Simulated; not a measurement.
# Layer-resolved density of states of four layers of 2H-WTe₂

The density of states of four layers of 2H-WTe₂, projected onto the atoms of each layer (PBE-D3(BJ), 18 × 18 k-points in the plane). Symbols along the top name the layers, the dashed line is the valence edge. The brightest or darkest 1 % of values share one colour.

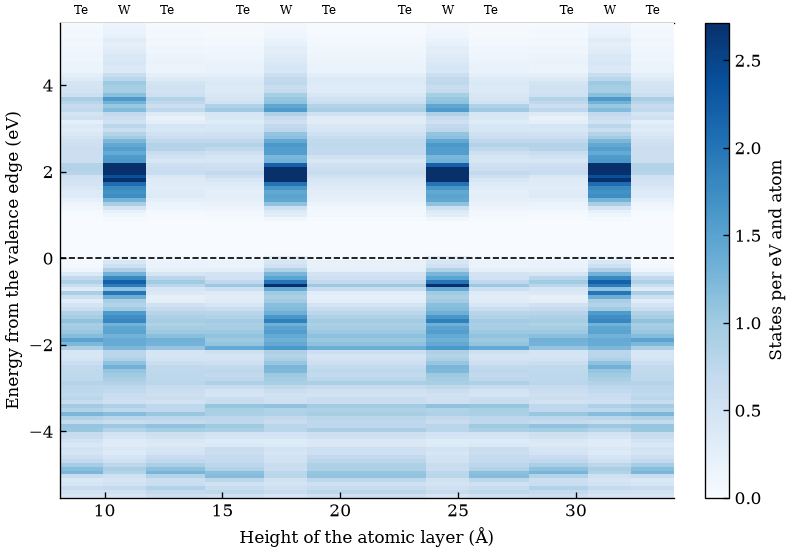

On this mesh of k-points the gap is 0.83 eV, and no layer has states in it. In the top 1 eV of the valence band the W layers at 10.8 and 31.4 Å have the most states per atom (1.22 per eV), in the lowest 1 eV of the conduction band the W layers at 10.8, 17.7, 24.6 and 31.4 Å (1.12). Spin–orbit coupling is left out. Whether such a sheet can be made isn't tested here.

Values given without a source come from calculations.

Run time: 85 s on 4 threads of Intel Xeon Platinum 8375C at 2.90GHz (Ice Lake), shared host (SCF, bands and DOS, PBE-D3(BJ), Te2W, 12 atoms, k-mesh 18×18×1, cutoff 420 eV).
